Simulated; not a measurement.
**Molecular dynamics, with input and output: CH$_{8}$SSi (part 1 of 3)**

CH$_{8}$SSi, computed with RKS PBE-D4/def2-SVP.

It belongs to a series of runs on one base structure; here: dynamics from the highest image of the converged band. Figures and captions count atoms from 1; the log counts them from 0 in places.

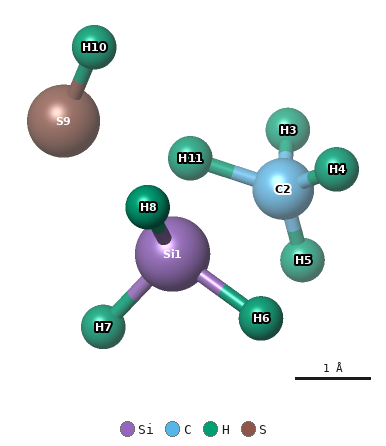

Fig. 1: The structure as given in the input (ball-and-stick view, seen at a tilt; atoms are numbered from 1 in the order of the input).

Summary:

- outcome: finished
- mean temperature over the second half: 2031 K
- trajectory: 200 steps, 100 fs
- ensemble: nve
- temperature in the input: 100.0 K
- time step: 0.5 fs
- potential energy (last step): −19862.8065 eV
- mean-field energy (last step): −19862.6833 eV
- largest force (length of the vector) (last step): 2.243 eV/Å
- hardware: 2 threads of Arm Neoverse V2, 24 GiB of memory available, shared host
- wall time: 3.8 min (CPU time 7.3 min)
- peak memory: 0.12 GiB

Remarks:

So short a trajectory is not equilibrated.

The input:
```yaml
crystal:
  periodic: [false, false, false]
  atoms:
    - { symbol: Si, position_ang: [-0.216412, 0.032544, -0.001716] }
    - { symbol: C, position_ang: [-0.122618, 0.037781, 2.206636] }
    - { symbol: H, position_ang: [-0.789718, 0.239365, 3.076641] }
    - { symbol: H, position_ang: [0.223109, -1.00974, 2.291927] }
    - { symbol: H, position_ang: [0.721626, 0.749893, 2.26095] }
    - { symbol: H, position_ang: [1.247009, -0.367806, 0.158702] }
    - { symbol: H, position_ang: [-0.122026, 1.387116, -0.637949] }
    - { symbol: H, position_ang: [-0.754597, -1.140684, -0.772858] }
    - { symbol: S, position_ang: [-2.651151, 0.665415, 0.498729] }
    - { symbol: H, position_ang: [-3.059197, -0.622705, 0.679102] }
    - { symbol: H, position_ang: [-1.219524, 0.337619, 1.532834] }
basis:
  gaussian: { orbitals: def2-SVP }
hamiltonian:
  xc: pbe
  dispersion: d4
md:
  timestep: 0.5
  n_steps: 200
  ensemble: nve
  temperature: 100.0
  initial_velocities: maxwell_boltzmann
  seed: 7845
```

Launched with:
```bash
dft run input.yaml --threads 2 --pin off --max-ram 3072MiB --backend cpu --events-out ev --progress --plain --runs-dir out
```

The program's output:
```
Engine: dft, aarch64-unknown-linux-gnu
Functional definition: PBE
  parameter kappa = 0.804
  parameter beta = 0.06672455060314922
  exchange = pbe_x(kappa = kappa, mu = beta*pi^2/3)
  correlation = pbe_c(beta = beta)
1023 factors; their error is unknown
mean field evaluation 1: about -19854.9760 eV, gradient 4.8e1 eV
mean field evaluation 2: about -19846.9642 eV, gradient 6.7e1 eV
mean field evaluation 4: about -19860.6535 eV, gradient 5.4e0 eV
mean field evaluation 8: about -19860.7568 eV, gradient 3.0e-1 eV
mean field evaluation 16: about -19860.6941 eV, gradient 2.4e-4 eV
mean field -19860.69412671 eV, -729.8670470944 hartree, gradient 1.4e-5 eV, S^2 0.000000; 0 other end points of the search recorded, 0 dependent functions left out
the calculation of the forces begins
reference -19860.69416082 eV, -729.8670483481 hartree; 22, 22 occupied and 68, 68 virtual orbitals, 1023 factors
md step     0: t =     0.00 fs  T =   100.0 K  F+E_penalty+E_count = -19860.90946071 eV  E_kin = 0.116334 eV  conserved = -19860.79312671 eV  (28 SCF iters)
these checks for a lower state are left out or cut short: starts, cluster_reference, orbital_swaps, neighbouring_geometries, increment
1023 factors; their error is unknown
mean field -19860.69310639 eV, -729.8670095985 hartree, gradient 8.2e-6 eV, S^2 0.000000; 0 other end points of the search recorded, 0 dependent functions left out
the calculation of the forces begins
reference -19860.69314051 eV, -729.8670108523 hartree; 22, 22 occupied and 68, 68 virtual orbitals, 1023 factors
md step     1: t =     0.50 fs  T =    99.0 K  F+E_penalty+E_count = -19860.90830215 eV  E_kin = 0.115188 eV  conserved = -19860.79311452 eV  (31 SCF iters)
[... from here on the SCF iterations and repeated set-up lines of each step are left out, up to the last step ...]
md step     2: t =     1.00 fs  T =    96.0 K  F+E_penalty+E_count = -19860.90474174 eV  E_kin = 0.111663 eV  conserved = -19860.79307851 eV  (31 SCF iters)
md step     3: t =     1.50 fs  T =    91.4 K  F+E_penalty+E_count = -19860.89935223 eV  E_kin = 0.106326 eV  conserved = -19860.79302669 eV  (31 SCF iters)
md step     4: t =     2.00 fs  T =    85.9 K  F+E_penalty+E_count = -19860.89295343 eV  E_kin = 0.099983 eV  conserved = -19860.79297068 eV  (31 SCF iters)
md step     5: t =     2.50 fs  T =    80.4 K  F+E_penalty+E_count = -19860.88643037 eV  E_kin = 0.093508 eV  conserved = -19860.79292266 eV  (31 SCF iters)
md step     6: t =     3.00 fs  T =    75.3 K  F+E_penalty+E_count = -19860.88054271 eV  E_kin = 0.087651 eV  conserved = -19860.79289214 eV  (31 SCF iters)
md step     7: t =     3.50 fs  T =    71.3 K  F+E_penalty+E_count = -19860.87577368 eV  E_kin = 0.082890 eV  conserved = -19860.79288398 eV  (30 SCF iters)
md step     8: t =     4.00 fs  T =    68.2 K  F+E_penalty+E_count = -19860.87225482 eV  E_kin = 0.079358 eV  conserved = -19860.79289687 eV  (31 SCF iters)
md step     9: t =     4.50 fs  T =    66.1 K  F+E_penalty+E_count = -19860.86978615 eV  E_kin = 0.076862 eV  conserved = -19860.79292406 eV  (31 SCF iters)
md step    10: t =     5.00 fs  T =    64.5 K  F+E_penalty+E_count = -19860.86794200 eV  E_kin = 0.074987 eV  conserved = -19860.79295541 eV  (31 SCF iters)
md step    11: t =     5.50 fs  T =    63.0 K  F+E_penalty+E_count = -19860.86623052 eV  E_kin = 0.073250 eV  conserved = -19860.79298030 eV  (31 SCF iters)
md step    12: t =     6.00 fs  T =    61.3 K  F+E_penalty+E_count = -19860.86426000 eV  E_kin = 0.071269 eV  conserved = -19860.79299059 eV  (31 SCF iters)
md step    13: t =     6.50 fs  T =    59.2 K  F+E_penalty+E_count = -19860.86186460 eV  E_kin = 0.068881 eV  conserved = -19860.79298348 eV  (31 SCF iters)
md step    14: t =     7.00 fs  T =    56.9 K  F+E_penalty+E_count = -19860.85915179 eV  E_kin = 0.066190 eV  conserved = -19860.79296149 eV  (31 SCF iters)
md step    15: t =     7.50 fs  T =    54.6 K  F+E_penalty+E_count = -19860.85646169 eV  E_kin = 0.063530 eV  conserved = -19860.79293201 eV  (31 SCF iters)
md step    16: t =     8.00 fs  T =    52.7 K  F+E_penalty+E_count = -19860.85425222 eV  E_kin = 0.061348 eV  conserved = -19860.79290459 eV  (31 SCF iters)
md step    17: t =     8.50 fs  T =    51.6 K  F+E_penalty+E_count = -19860.85295106 eV  E_kin = 0.060064 eV  conserved = -19860.79288751 eV  (31 SCF iters)
md step    18: t =     9.00 fs  T =    51.5 K  F+E_penalty+E_count = -19860.85282560 eV  E_kin = 0.059940 eV  conserved = -19860.79288530 eV  (29 SCF iters)
md step    19: t =     9.50 fs  T =    52.4 K  F+E_penalty+E_count = -19860.85391299 eV  E_kin = 0.061015 eV  conserved = -19860.79289785 eV  (31 SCF iters)
md step    20: t =    10.00 fs  T =    54.2 K  F+E_penalty+E_count = -19860.85602493 eV  E_kin = 0.063105 eV  conserved = -19860.79291953 eV  (31 SCF iters)
md step    21: t =    10.50 fs  T =    56.6 K  F+E_penalty+E_count = -19860.85882095 eV  E_kin = 0.065877 eV  conserved = -19860.79294416 eV  (31 SCF iters)
md step    22: t =    11.00 fs  T =    59.3 K  F+E_penalty+E_count = -19860.86190862 eV  E_kin = 0.068943 eV  conserved = -19860.79296604 eV  (31 SCF iters)
md step    23: t =    11.50 fs  T =    61.9 K  F+E_penalty+E_count = -19860.86493997 eV  E_kin = 0.071959 eV  conserved = -19860.79298075 eV  (31 SCF iters)
md step    24: t =    12.00 fs  T =    64.2 K  F+E_penalty+E_count = -19860.86768140 eV  E_kin = 0.074695 eV  conserved = -19860.79298637 eV  (30 SCF iters)
md step    25: t =    12.50 fs  T =    66.2 K  F+E_penalty+E_count = -19860.87004618 eV  E_kin = 0.077063 eV  conserved = -19860.79298283 eV  (31 SCF iters)
md step    26: t =    13.00 fs  T =    68.0 K  F+E_penalty+E_count = -19860.87209482 eV  E_kin = 0.079123 eV  conserved = -19860.79297206 eV  (31 SCF iters)
md step    27: t =    13.50 fs  T =    69.7 K  F+E_penalty+E_count = -19860.87400698 eV  E_kin = 0.081050 eV  conserved = -19860.79295668 eV  (30 SCF iters)
md step    28: t =    14.00 fs  T =    71.4 K  F+E_penalty+E_count = -19860.87603492 eV  E_kin = 0.083093 eV  conserved = -19860.79294145 eV  (30 SCF iters)
md step    29: t =    14.50 fs  T =    73.5 K  F+E_penalty+E_count = -19860.87843617 eV  E_kin = 0.085505 eV  conserved = -19860.79293094 eV  (30 SCF iters)
md step    30: t =    15.00 fs  T =    76.0 K  F+E_penalty+E_count = -19860.88140060 eV  E_kin = 0.088471 eV  conserved = -19860.79292946 eV  (30 SCF iters)
md step    31: t =    15.50 fs  T =    79.1 K  F+E_penalty+E_count = -19860.88498306 eV  E_kin = 0.092043 eV  conserved = -19860.79294000 eV  (30 SCF iters)
md step    32: t =    16.00 fs  T =    82.6 K  F+E_penalty+E_count = -19860.88906253 eV  E_kin = 0.096100 eV  conserved = -19860.79296232 eV  (30 SCF iters)
md step    33: t =    16.50 fs  T =    86.3 K  F+E_penalty+E_count = -19860.89334892 eV  E_kin = 0.100356 eV  conserved = -19860.79299303 eV  (29 SCF iters)
md step    34: t =    17.00 fs  T =    89.8 K  F+E_penalty+E_count = -19860.89744294 eV  E_kin = 0.104418 eV  conserved = -19860.79302513 eV  (30 SCF iters)
md step    35: t =    17.50 fs  T =    92.7 K  F+E_penalty+E_count = -19860.90094374 eV  E_kin = 0.107893 eV  conserved = -19860.79305032 eV  (30 SCF iters)
md step    36: t =    18.00 fs  T =    95.0 K  F+E_penalty+E_count = -19860.90357644 eV  E_kin = 0.110516 eV  conserved = -19860.79306021 eV  (30 SCF iters)
md step    37: t =    18.50 fs  T =    96.5 K  F+E_penalty+E_count = -19860.90531388 eV  E_kin = 0.112264 eV  conserved = -19860.79305035 eV  (29 SCF iters)
md step    38: t =    19.00 fs  T =    97.5 K  F+E_penalty+E_count = -19860.90645502 eV  E_kin = 0.113438 eV  conserved = -19860.79301683 eV  (28 SCF iters)
md step    39: t =    19.50 fs  T =    98.6 K  F+E_penalty+E_count = -19860.90765714 eV  E_kin = 0.114695 eV  conserved = -19860.79296234 eV  (29 SCF iters)
md step    40: t =    20.00 fs  T =   100.6 K  F+E_penalty+E_count = -19860.90988794 eV  E_kin = 0.116993 eV  conserved = -19860.79289451 eV  (29 SCF iters)
md step    41: t =    20.50 fs  T =   104.4 K  F+E_penalty+E_count = -19860.91429497 eV  E_kin = 0.121468 eV  conserved = -19860.79282705 eV  (29 SCF iters)
md step    42: t =    21.00 fs  T =   111.1 K  F+E_penalty+E_count = -19860.92198631 eV  E_kin = 0.129209 eV  conserved = -19860.79277780 eV  (29 SCF iters)
md step    43: t =    21.50 fs  T =   121.2 K  F+E_penalty+E_count = -19860.93375653 eV  E_kin = 0.140993 eV  conserved = -19860.79276352 eV  (29 SCF iters)
md step    44: t =    22.00 fs  T =   135.0 K  F+E_penalty+E_count = -19860.94983577 eV  E_kin = 0.157043 eV  conserved = -19860.79279244 eV  (29 SCF iters)
md step    45: t =    22.50 fs  T =   152.1 K  F+E_penalty+E_count = -19860.96976602 eV  E_kin = 0.176904 eV  conserved = -19860.79286177 eV  (29 SCF iters)
md step    46: t =    23.00 fs  T =   171.5 K  F+E_penalty+E_count = -19860.99246446 eV  E_kin = 0.199509 eV  conserved = -19860.79295531 eV  (29 SCF iters)
md step    47: t =    23.50 fs  T =   192.1 K  F+E_penalty+E_count = -19861.01647232 eV  E_kin = 0.223422 eV  conserved = -19860.79305066 eV  (29 SCF iters)
md step    48: t =    24.00 fs  T =   212.5 K  F+E_penalty+E_count = -19861.04029522 eV  E_kin = 0.247168 eV  conserved = -19860.79312699 eV  (29 SCF iters)
md step    49: t =    24.50 fs  T =   231.7 K  F+E_penalty+E_count = -19861.06272115 eV  E_kin = 0.269549 eV  conserved = -19860.79317173 eV  (29 SCF iters)
md step    50: t =    25.00 fs  T =   249.2 K  F+E_penalty+E_count = -19861.08302879 eV  E_kin = 0.289848 eV  conserved = -19860.79318055 eV  (29 SCF iters)
md step    51: t =    25.50 fs  T =   264.7 K  F+E_penalty+E_count = -19861.10106599 eV  E_kin = 0.307910 eV  conserved = -19860.79315568 eV  (29 SCF iters)
md step    52: t =    26.00 fs  T =   278.6 K  F+E_penalty+E_count = -19861.11722000 eV  E_kin = 0.324116 eV  conserved = -19860.79310366 eV  (29 SCF iters)
md step    53: t =    26.50 fs  T =   291.6 K  F+E_penalty+E_count = -19861.13231807 eV  E_kin = 0.339285 eV  conserved = -19860.79303305 eV  (29 SCF iters)
md step    54: t =    27.00 fs  T =   304.8 K  F+E_penalty+E_count = -19861.14749074 eV  E_kin = 0.354537 eV  conserved = -19860.79295363 eV  (29 SCF iters)
md step    55: t =    27.50 fs  T =   319.0 K  F+E_penalty+E_count = -19861.16401240 eV  E_kin = 0.371136 eV  conserved = -19860.79287630 eV  (29 SCF iters)
md step    56: t =    28.00 fs  T =   335.5 K  F+E_penalty+E_count = -19861.18312257 eV  E_kin = 0.390309 eV  conserved = -19860.79281314 eV  (29 SCF iters)
md step    57: t =    28.50 fs  T =   355.1 K  F+E_penalty+E_count = -19861.20583050 eV  E_kin = 0.413054 eV  conserved = -19860.79277696 eV  (29 SCF iters, 3 dispersion substeps)
md step    58: t =    29.00 fs  T =   378.2 K  F+E_penalty+E_count = -19861.23271373 eV  E_kin = 0.439934 eV  conserved = -19860.79277942 eV  (28 SCF iters, 3 dispersion substeps)
md step    59: t =    29.50 fs  T =   404.8 K  F+E_penalty+E_count = -19861.26373961 eV  E_kin = 0.470911 eV  conserved = -19860.79282876 eV  (29 SCF iters, 3 dispersion substeps)
md step    60: t =    30.00 fs  T =   434.3 K  F+E_penalty+E_count = -19861.29815340 eV  E_kin = 0.505229 eV  conserved = -19860.79292432 eV  (29 SCF iters, 3 dispersion substeps)
md step    61: t =    30.50 fs  T =   465.4 K  F+E_penalty+E_count = -19861.33450104 eV  E_kin = 0.541446 eV  conserved = -19860.79305472 eV  (29 SCF iters, 3 dispersion substeps)
md step    62: t =    31.00 fs  T =   496.5 K  F+E_penalty+E_count = -19861.37084006 eV  E_kin = 0.577648 eV  conserved = -19860.79319201 eV  (29 SCF iters, 3 dispersion substeps)
md step    63: t =    31.50 fs  T =   526.0 K  F+E_penalty+E_count = -19861.40518444 eV  E_kin = 0.611889 eV  conserved = -19860.79329537 eV  (29 SCF iters, 3 dispersion substeps)
md step    64: t =    32.00 fs  T =   552.6 K  F+E_penalty+E_count = -19861.43613832 eV  E_kin = 0.642818 eV  conserved = -19860.79331995 eV  (29 SCF iters, 3 dispersion substeps)
md step    65: t =    32.50 fs  T =   576.2 K  F+E_penalty+E_count = -19861.46356605 eV  E_kin = 0.670331 eV  conserved = -19860.79323545 eV  (29 SCF iters, 3 dispersion substeps)
md step    66: t =    33.00 fs  T =   598.2 K  F+E_penalty+E_count = -19861.48901252 eV  E_kin = 0.695964 eV  conserved = -19860.79304900 eV  (29 SCF iters, 3 dispersion substeps)
md step    67: t =    33.50 fs  T =   621.3 K  F+E_penalty+E_count = -19861.51554300 eV  E_kin = 0.722726 eV  conserved = -19860.79281722 eV  (29 SCF iters, 3 dispersion substeps)
md step    68: t =    34.00 fs  T =   648.3 K  F+E_penalty+E_count = -19861.54684253 eV  E_kin = 0.754211 eV  conserved = -19860.79263163 eV  (29 SCF iters, 3 dispersion substeps)
md step    69: t =    34.50 fs  T =   681.9 K  F+E_penalty+E_count = -19861.58581594 eV  E_kin = 0.793240 eV  conserved = -19860.79257545 eV  (29 SCF iters, 3 dispersion substeps)
md step    70: t =    35.00 fs  T =   722.6 K  F+E_penalty+E_count = -19861.63333927 eV  E_kin = 0.840664 eV  conserved = -19860.79267564 eV  (29 SCF iters, 3 dispersion substeps)
md step    71: t =    35.50 fs  T =   769.3 K  F+E_penalty+E_count = -19861.68785823 eV  E_kin = 0.894970 eV  conserved = -19860.79288779 eV  (29 SCF iters, 3 dispersion substeps)
md step    72: t =    36.00 fs  T =   819.1 K  F+E_penalty+E_count = -19861.74605650 eV  E_kin = 0.952932 eV  conserved = -19860.79312486 eV  (29 SCF iters, 3 dispersion substeps)
md step    73: t =    36.50 fs  T =   868.9 K  F+E_penalty+E_count = -19861.80417952 eV  E_kin = 1.010874 eV  conserved = -19860.79330503 eV  (29 SCF iters, 3 dispersion substeps)
md step    74: t =    37.00 fs  T =   916.3 K  F+E_penalty+E_count = -19861.85930667 eV  E_kin = 1.065922 eV  conserved = -19860.79338452 eV  (28 SCF iters, 3 dispersion substeps)
md step    75: t =    37.50 fs  T =   959.9 K  F+E_penalty+E_count = -19861.91006721 eV  E_kin = 1.116706 eV  conserved = -19860.79336139 eV  (29 SCF iters, 3 dispersion substeps)
md step    76: t =    38.00 fs  T =  1000.1 K  F+E_penalty+E_count = -19861.95671347 eV  E_kin = 1.163451 eV  conserved = -19860.79326242 eV  (29 SCF iters, 3 dispersion substeps)
md step    77: t =    38.50 fs  T =  1038.1 K  F+E_penalty+E_count = -19862.00074305 eV  E_kin = 1.207620 eV  conserved = -19860.79312272 eV  (29 SCF iters, 3 dispersion substeps)
md step    78: t =    39.00 fs  T =  1075.7 K  F+E_penalty+E_count = -19862.04433574 eV  E_kin = 1.251356 eV  conserved = -19860.79297943 eV  (28 SCF iters, 3 dispersion substeps)
md step    79: t =    39.50 fs  T =  1114.8 K  F+E_penalty+E_count = -19862.08976156 eV  E_kin = 1.296896 eV  conserved = -19860.79286509 eV  (28 SCF iters, 3 dispersion substeps)
md step    80: t =    40.00 fs  T =  1157.0 K  F+E_penalty+E_count = -19862.13884813 eV  E_kin = 1.346041 eV  conserved = -19860.79280664 eV  (29 SCF iters, 3 dispersion substeps)
md step    81: t =    40.50 fs  T =  1203.2 K  F+E_penalty+E_count = -19862.19254313 eV  E_kin = 1.399721 eV  conserved = -19860.79282250 eV  (29 SCF iters, 3 dispersion substeps)
md step    82: t =    41.00 fs  T =  1253.0 K  F+E_penalty+E_count = -19862.25062454 eV  E_kin = 1.457707 eV  conserved = -19860.79291759 eV  (29 SCF iters, 3 dispersion substeps)
md step    83: t =    41.50 fs  T =  1305.3 K  F+E_penalty+E_count = -19862.31163816 eV  E_kin = 1.518561 eV  conserved = -19860.79307696 eV  (27 SCF iters, 3 dispersion substeps)
md step    84: t =    42.00 fs  T =  1358.1 K  F+E_penalty+E_count = -19862.37314986 eV  E_kin = 1.579887 eV  conserved = -19860.79326312 eV  (28 SCF iters, 3 dispersion substeps)
md step    85: t =    42.50 fs  T =  1408.8 K  F+E_penalty+E_count = -19862.43235061 eV  E_kin = 1.638931 eV  conserved = -19860.79341926 eV  (28 SCF iters, 3 dispersion substeps)
md step    86: t =    43.00 fs  T =  1455.7 K  F+E_penalty+E_count = -19862.48694466 eV  E_kin = 1.693460 eV  conserved = -19860.79348476 eV  (28 SCF iters, 3 dispersion substeps)
md step    87: t =    43.50 fs  T =  1498.0 K  F+E_penalty+E_count = -19862.53607788 eV  E_kin = 1.742659 eV  conserved = -19860.79341873 eV  (28 SCF iters, 3 dispersion substeps)
md step    88: t =    44.00 fs  T =  1536.7 K  F+E_penalty+E_count = -19862.58091651 eV  E_kin = 1.787685 eV  conserved = -19860.79323143 eV  (28 SCF iters, 3 dispersion substeps)
md step    89: t =    44.50 fs  T =  1574.3 K  F+E_penalty+E_count = -19862.62444883 eV  E_kin = 1.831455 eV  conserved = -19860.79299391 eV  (28 SCF iters, 3 dispersion substeps)
md step    90: t =    45.00 fs  T =  1613.9 K  F+E_penalty+E_count = -19862.67037130 eV  E_kin = 1.877556 eV  conserved = -19860.79281553 eV  (27 SCF iters, 3 dispersion substeps)
md step    91: t =    45.50 fs  T =  1657.9 K  F+E_penalty+E_count = -19862.72144021 eV  E_kin = 1.928656 eV  conserved = -19860.79278408 eV  (28 SCF iters, 3 dispersion substeps)
md step    92: t =    46.00 fs  T =  1706.5 K  F+E_penalty+E_count = -19862.77814899 eV  E_kin = 1.985234 eV  conserved = -19860.79291464 eV  (28 SCF iters, 3 dispersion substeps)
md step    93: t =    46.50 fs  T =  1758.2 K  F+E_penalty+E_count = -19862.83849511 eV  E_kin = 2.045351 eV  conserved = -19860.79314385 eV  (28 SCF iters, 3 dispersion substeps)
md step    94: t =    47.00 fs  T =  1809.9 K  F+E_penalty+E_count = -19862.89892975 eV  E_kin = 2.105557 eV  conserved = -19860.79337242 eV  (28 SCF iters, 3 dispersion substeps)
md step    95: t =    47.50 fs  T =  1858.7 K  F+E_penalty+E_count = -19862.95586229 eV  E_kin = 2.162342 eV  conserved = -19860.79351983 eV  (28 SCF iters, 3 dispersion substeps)
md step    96: t =    48.00 fs  T =  1902.6 K  F+E_penalty+E_count = -19863.00690254 eV  E_kin = 2.213346 eV  conserved = -19860.79355605 eV  (28 SCF iters, 3 dispersion substeps)
md step    97: t =    48.50 fs  T =  1940.9 K  F+E_penalty+E_count = -19863.05137602 eV  E_kin = 2.257881 eV  conserved = -19860.79349530 eV  (28 SCF iters, 3 dispersion substeps)
md step    98: t =    49.00 fs  T =  1974.3 K  F+E_penalty+E_count = -19863.09015151 eV  E_kin = 2.296776 eV  conserved = -19860.79337537 eV  (27 SCF iters, 3 dispersion substeps)
md step    99: t =    49.50 fs  T =  2004.4 K  F+E_penalty+E_count = -19863.12507282 eV  E_kin = 2.331834 eV  conserved = -19860.79323919 eV  (28 SCF iters, 3 dispersion substeps)
md step   100: t =    50.00 fs  T =  2033.1 K  F+E_penalty+E_count = -19863.15828517 eV  E_kin = 2.365161 eV  conserved = -19860.79312368 eV  (27 SCF iters, 3 dispersion substeps)
md step   101: t =    50.50 fs  T =  2061.8 K  F+E_penalty+E_count = -19863.19163433 eV  E_kin = 2.398578 eV  conserved = -19860.79305668 eV  (27 SCF iters, 3 dispersion substeps)
md step   102: t =    51.00 fs  T =  2091.5 K  F+E_penalty+E_count = -19863.22620914 eV  E_kin = 2.433154 eV  conserved = -19860.79305543 eV  (27 SCF iters, 3 dispersion substeps)
md step   103: t =    51.50 fs  T =  2122.3 K  F+E_penalty+E_count = -19863.26205679 eV  E_kin = 2.468931 eV  conserved = -19860.79312583 eV  (27 SCF iters, 3 dispersion substeps)
```
